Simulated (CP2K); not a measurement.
# BH2F (SMILES BF): PM3

Aim: the energy change on altering one bond length of BH2F at PM3, from 2 runs. 

Program for the calculation: CP2K 2026.2.

**1. Starting point**

BH2F: 4 atoms, total charge 0, spin state singlet. SMILES: `BF`. Geometry: relaxed at PBE0-D4/def2-TZVP.

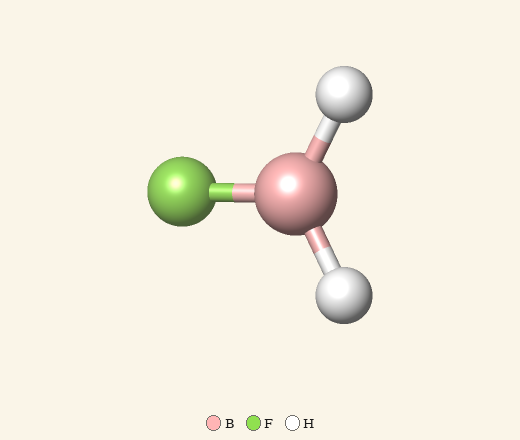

Viewed from a chosen angle; boron pink, fluorine green, hydrogen white.

**2. A single-point energy at PM3**

File molecule.xyz:

```xyz
4

B     -0.027300    -0.004000    -0.030800
F      1.061200    -0.296700     0.649900
H     -1.012500    -0.649100     0.186200
H      0.034200     0.889600    -0.825600
```

File calc.inp:

```
&GLOBAL
 PROJECT_NAME calc
 RUN_TYPE ENERGY
 PRINT_LEVEL MEDIUM
&END GLOBAL

&FORCE_EVAL
 METHOD QUICKSTEP
 &DFT
  &QS
   METHOD PM3
   EPS_DEFAULT 1.0E-10
   &SE
    &COULOMB
     CUTOFF [angstrom] 50
     RC_RANGE [angstrom] 0
    &END COULOMB
    &EXCHANGE
     CUTOFF [angstrom] 50
     RC_RANGE [angstrom] 0
    &END EXCHANGE
   &END SE
  &END QS
  &POISSON
   PERIODIC NONE
   POISSON_SOLVER ANALYTIC
  &END POISSON
  ! SCF settings
  &SCF
   SCF_GUESS ATOMIC
   EPS_SCF 1.0E-06
   MAX_SCF 100
   &DIAGONALIZATION
    ALGORITHM STANDARD
   &END DIAGONALIZATION
   &MIXING
    METHOD DIRECT_P_MIXING
    ALPHA 0.4
   &END MIXING
  &END SCF
  &PRINT
   &MOMENTS
    PERIODIC F
    REFERENCE COM
    MAX_MOMENT 1
   &END MOMENTS
   &MO ON
    ENERGIES T
    OCCUPATION_NUMBERS T
    NDIGITS 6
    &EACH
     QS_SCF 0
    &END EACH
    ADD_LAST NUMERIC
   &END MO
   &HIRSHFELD OFF
   &END HIRSHFELD
  &END PRINT
 &END DFT
 &SUBSYS
  ! vacuum box
  &CELL
   ABC 18.1 17.5 17.5
   PERIODIC NONE
  &END CELL
  &TOPOLOGY
   COORD_FILE_NAME molecule.xyz
   COORD_FILE_FORMAT XYZ
   &CENTER_COORDINATES
   &END CENTER_COORDINATES
  &END TOPOLOGY
 &END SUBSYS
&END FORCE_EVAL
```

Launch:

```
$ OMP_NUM_THREADS=1 cp2k.psmp -i calc.inp > calc.out 2>&1
```

The program printed:

```text
CP2K| version string:                                       CP2K version 2026.2
[...]
 GLOBAL| Method name                                                        CP2K
[...]
 GLOBAL| Run type                                                         ENERGY
[...]
                             - Atoms:                                          4
[...]
                             - Spherical basis functions:                     10
[...]
 Number of electrons:                                                         12
[...]
     1 P_Mix/Diag. 0.40E+00    0.0     0.57509057       -17.5788755527 -1.76E+01
[...]
    16 DIIS/Diag.  0.10E-06    0.0     0.00000011       -19.4740596762 -2.73E-12
  *** SCF run converged in    16 steps ***
  Core-core repulsion energy [eV]:                            301.12348002594655
  Core Hamiltonian energy [eV]:                              -896.26688125459020
  Two-electron integral energy [eV]:                          130.45457626606247
  Electronic energy [eV]:                                    -831.03959312155905
  Total energy [eV]:                                         -529.91611309561245
  Atomic reference energy [eV]:                               526.99601310338335
  Heat of formation [kcal/mol]:                               -67.33911087999280
[...]
 SE_DIPOLE| Moment [Debye]          0.62881041      -0.16901061       0.39309634
 SE_DIPOLE| Derivative [a.u.]       0.00000000       0.00000000       0.00000000
 ENERGY| Total FORCE_EVAL ( QS ) energy [hartree]            -19.474059676238582
[...]
```

Wall time 0.22 s (1 thread of Arm Neoverse V2, shared host).

**3. The distorted shape**

File molecule.xyz:

```xyz
4

B      0.120516     0.092789    -0.063358
F      1.209016    -0.199911     0.617342
H     -1.012500    -0.649100     0.186200
H      0.182016     0.986389    -0.858158
```

File job.inp:

```
&FORCE_EVAL
    METHOD QUICKSTEP
    &DFT
        &QS
            METHOD PM3
            EPS_DEFAULT 1.0E-10
            &SE
                &COULOMB
                    CUTOFF [angstrom] 50
                    RC_RANGE [angstrom] 0
                &END COULOMB
                &EXCHANGE
                    CUTOFF [angstrom] 50
                    RC_RANGE [angstrom] 0
                &END EXCHANGE
            &END SE
        &END QS
        &POISSON
            PERIODIC NONE
            POISSON_SOLVER ANALYTIC
        &END POISSON
        &SCF
            SCF_GUESS ATOMIC
            EPS_SCF 1.0E-06
            MAX_SCF 100
            &DIAGONALIZATION
                ALGORITHM STANDARD
            &END DIAGONALIZATION
            &MIXING
                METHOD DIRECT_P_MIXING
                ALPHA 0.4
            &END MIXING
        &END SCF
        &PRINT
            &MOMENTS
                PERIODIC F
                REFERENCE COM
                MAX_MOMENT 1
            &END MOMENTS
            &MO ON
                ENERGIES T
                OCCUPATION_NUMBERS T
                NDIGITS 6
                &EACH
                    QS_SCF 0
                &END EACH
                ADD_LAST NUMERIC
            &END MO
            &HIRSHFELD OFF
            &END HIRSHFELD
        &END PRINT
    &END DFT
    &SUBSYS
        &CELL
            ABC 18.2 17.6 17.5
            PERIODIC NONE
        &END CELL
        &TOPOLOGY
            COORD_FILE_NAME molecule.xyz
            COORD_FILE_FORMAT XYZ
            &CENTER_COORDINATES
            &END CENTER_COORDINATES
        &END TOPOLOGY
    &END SUBSYS
&END FORCE_EVAL

&GLOBAL
    PROJECT_NAME job
    RUN_TYPE ENERGY
    PRINT_LEVEL MEDIUM
&END GLOBAL
```

Launch:

```
$ OMP_NUM_THREADS=1 cp2k.psmp job.inp > job.out
```

The program printed:

```text
CP2K| version string:                                       CP2K version 2026.2
[...]
 GLOBAL| Method name                                                        CP2K
[...]
 GLOBAL| Run type                                                         ENERGY
[...]
                             - Atoms:                                          4
[...]
                             - Spherical basis functions:                     10
[...]
 Number of electrons:                                                         12
[...]
     1 P_Mix/Diag. 0.40E+00    0.0     0.58672448       -17.6150527620 -1.76E+01
[...]
    16 DIIS/Diag.  0.17E-06    0.0     0.00000014       -19.4643557310 -4.72E-12
  *** SCF run converged in    16 steps ***
  Core-core repulsion energy [eV]:                            295.99704620835928
  Core Hamiltonian energy [eV]:                              -895.43859444615543
  Two-electron integral energy [eV]:                          139.57898584464013
  Electronic energy [eV]:                                    -825.64910152383538
  Total energy [eV]:                                         -529.65205531547610
  Atomic reference energy [eV]:                               526.99601310338335
  Heat of formation [kcal/mol]:                               -61.24979332831693
[...]
 SE_DIPOLE| Moment [Debye]          0.49949091      -0.23576522       0.40517139
 SE_DIPOLE| Derivative [a.u.]       0.00000000       0.00000000       0.00000000
 ENERGY| Total FORCE_EVAL ( QS ) energy [hartree]            -19.464355730951258
[...]
```

Run time: 0.22 s. Hardware: 1 thread of Arm Neoverse V2, shared host.

**4. Summary of results**

At PM3:

| quantity | value |
| --- | --- |
| first shape: total energy | -19.47406 Eh |
| first shape: dipole moment | 0.76 D |
| first shape: HOMO energy | -11.44 eV |
| first shape: heat of formation | -67.3 kcal/mol |
| distorted shape: total energy | -19.46436 Eh |
| distorted shape: dipole moment | 0.69 D |
| distorted shape: HOMO energy | -11.19 eV |
| distorted shape: heat of formation | -61.2 kcal/mol |
| energy change with the B1–H3 bond stretched from 1.197 to 1.377 Å | 0.264 eV |

In words: With the B1–H3 bond stretched from 1.197 to 1.377 Å the energy rises by 0.26 eV (25.5 kJ/mol). The first shape isn't relaxed at this level, so the change isn't measured from a minimum.
